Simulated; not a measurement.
The input:

```
crystal:
  lattice:
    - [4.234683, 0.001612, 0.000129]
    - [-2.115945, 3.671146, 0.001361]
    - [0.000454, 0.005791, 14.910379]
  atoms:
    - { symbol: Sb, position: [0.513284, 0.344637, 0.058707] }
    - { symbol: Sb, position: [0.18948, 0.706285, 0.287874] }
    - { symbol: Rh, position: [0.207313, 0.761793, 0.119355], spin: 1.0 }
    - { symbol: Rh, position: [0.903067, 0.042685, 0.361203], spin: -1.0 }
    - { symbol: Mn, position: [0.909507, 0.091204, 0.173835], spin: 4.5 }
    - { symbol: Mn, position: [0.484285, 0.313682, 0.417744], spin: -4.5 }
    - { symbol: La, position: [0.196643, 0.766399, 0.552466] }
    - { symbol: La, position: [0.446088, 0.471676, 0.805482] }
    - { symbol: Se, position: [0.855753, 0.135267, 0.676043] }
    - { symbol: Se, position: [0.191853, 0.794802, 0.888803] }
kpoints:
  mp_grid: { grid: [5, 5, 2], shift: [0.0, 0.5, 0.5] }
magnetization:
  spin_polarized: true
scf:
  occupations: { method: gaussian, width: 0.075 }
  lower_state_search: "off"
  max_iter: 200
hamiltonian:
  pseudopotentials: { kind: paw }
  xc: r2scan
  hubbard:
    projectors: all-electron-ortho-atomic
    sites: [{ species: Mn, l: d, u_eff: 4.6 }]
basis:
  ecutwfc: 500
  fft_grid_basis: typed
output:
  forces: true
  stress: true
  eigenvalues: true
  populations: true
  elf: true
  write_potential: true
  volumetric_format: npy
  dos:
    e_range: [-12, 8]
    de: 0.05
    projected: { site_lists: { La: [La], Mn: [Mn], Rh: [Rh], Sb: [Sb], Se: [Se] } }
checkpoint:
  read: saved_state
```

What does the calculation give for the electronic structure?

It is a metal. The density of states at the Fermi level is about 5 per eV and cell (mean within 0.25 eV), or 0.5 per atom. By projected weight, the states within 0.3 eV of the Fermi level are Sb 5p (30 %), Rh 4d (25 %) and La 5d (20 %). At the Fermi level spin up gives about 2.3 and spin down about 2.7 states per eV, a polarisation (up − down)/(up + down) of about −0.1. The two spin channels differ: the cell has a net moment of 1.0 μB, with spin up in the majority. Local moments are larger (10.7 μB in all) and partly cancel.

The atoms aren't at rest in this cell (largest force 4.4 eV/Å), so the relaxed material can differ.

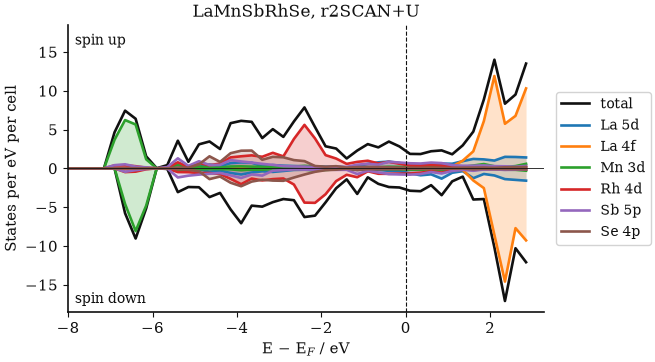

Density of states. Energies are counted from the Fermi level. The partial curves are projected on Löwdin-orthogonalised atomic shells. Spin-down states are drawn negative.

Run time: the run behind this (10 atoms in its input) took 4.8 min of wall time on 2 threads (processor not recorded). The program was a development build.
